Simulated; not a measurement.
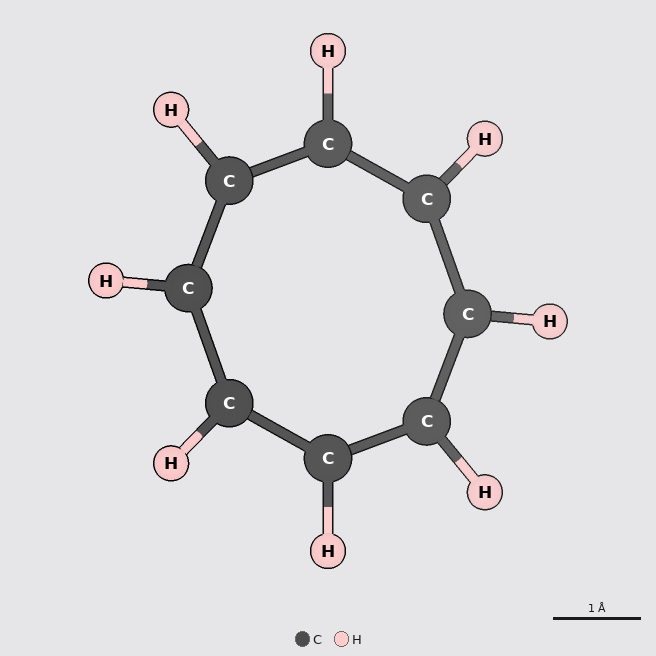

The species has charge +2 and is a spin triplet. Geometry: a fixed input geometry, not necessarily a minimum. Basis: def2-SVP. Computed at fixed atoms with the program. R, U and RO name restricted, unrestricted and restricted open-shell orbitals; core potentials come with def2 and Stuttgart sets past Kr, some runs use density fitting (about 1 meV), and each entry rests on the lowest determinant that the runs found.

```xyz
16
charge 2, multiplicity 3
C     1.8422    0.0000    0.0000
C     1.3027    1.3027    0.0000
C     0.0000    1.8422    0.0000
C    -1.3027    1.3027    0.0000
C    -1.8422    0.0000    0.0000
C    -1.3027   -1.3027    0.0000
C     0.0000   -1.8422    0.0000
C     1.3027   -1.3027    0.0000
H     2.9272    0.0000    0.0000
H     2.0699    2.0699    0.0000
H     0.0000    2.9272    0.0000
H    -2.0699    2.0699    0.0000
H    -2.9272    0.0000    0.0000
H    -2.0699   -2.0699    0.0000
H     0.0000   -2.9272    0.0000
H     2.0699   -2.0699    0.0000
```

Give total energies (hartree) and ⟨S²⟩ of the determinant for RO-PBE0; ROHF; U-PBE0; U-ωB97X; UHF.

| method | energy (Eh) | ⟨S²⟩ |
| --- | --- | --- |
| ROHF | -306.5236 | 2.00 |
| UHF | -306.5535 | 2.54 |
| RO-PBE0 | -308.1348 | 2.00 |
| U-PBE0 | -308.1401 | 2.09 |
| U-ωB97X | -308.4173 | 2.15 |

The spin state was imposed, and no run here compares it with a lower spin, which may lie lower.
